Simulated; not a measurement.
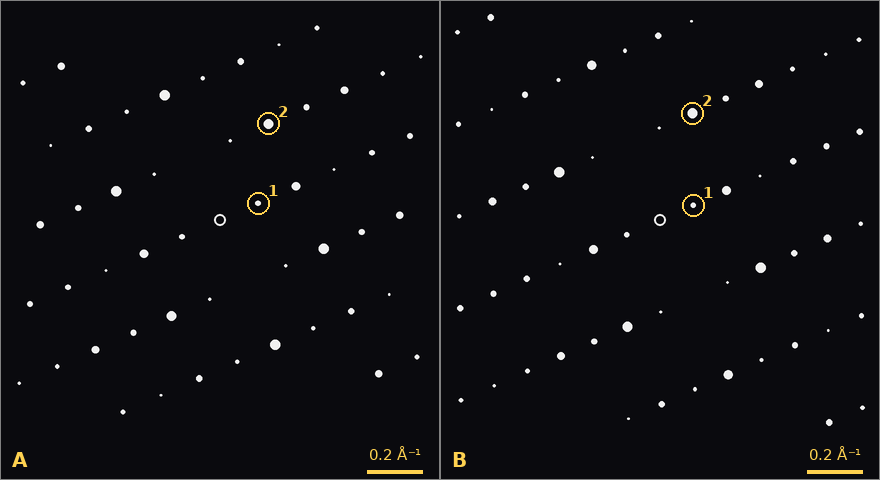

Kinematic electron diffraction patterns (120 kV, B = 0.5 Å², same scale) along [010] of the run's own cell, for the start and the end of one relaxation of Sn3Ir with the program, DFT PBE, scalar-relativistic, plane waves, PAW. k mesh 6×6×10. The start is a generated model structure, and the relaxation ends in the nearest stationary point of its symmetry, not necessarily the ground state. Spot 1 is -1 0 0 and spot 2 is -2 0 1 in both.

Start structure:

```
Sn Ir
1.0
     7.60255    0.00000    0.00000
    -3.80128    6.58400    0.00000
     0.00000    0.00000    4.01033
Sn Ir
6 2
Cartesian
  3.8013 4.0847 1.0026
  -1.6368 5.3344 3.0078
  2.1645 1.2496 1.0026
  0.0000 2.4993 3.0078
  5.4381 1.2496 1.0026
  1.6368 5.3344 3.0078
  0.0000 4.3893 1.0026
  3.8013 2.1947 3.0078
```

Which pattern belongs to the start structure, and which to the relaxed one?

A is the start: its cell gives d(1) = 6.584 Å, d(2) = 2.545 Å and an angle of 39.4°. B is the relaxed structure, with d(1) = 7.516 Å (+14.2 %), d(2) = 2.454 Å (-3.6 %) and 49.2°.

What did the relaxation do to the structure and the energy?

The volume changed by +5.3 % to 26.41 Å³ an atom; with the mean shift removed, the atoms moved by up to 0.02 Å relative to the cell; the space group stayed P6_3/mmc (No. 194); the free energy fell by 100 meV an atom. Relaxed cell: a = 8.679 Å, b = 8.679 Å, c = 3.239 Å, α = 90.00°, β = 90.00°, γ = 120.00°.

The PBE cell relaxation behind this (8 atoms in its input) took 4.1 min of wall time on one thread of Intel Xeon 6975P-C (Granite Rapids), with a peak memory of 0.79 GiB. Launch command: `dft run input.yaml --threads 1 --pin off --max-ram 2560MiB --backend cpu --events-out ev --progress --plain --runs-dir out`. The host was shared with other jobs. The program was a development build.
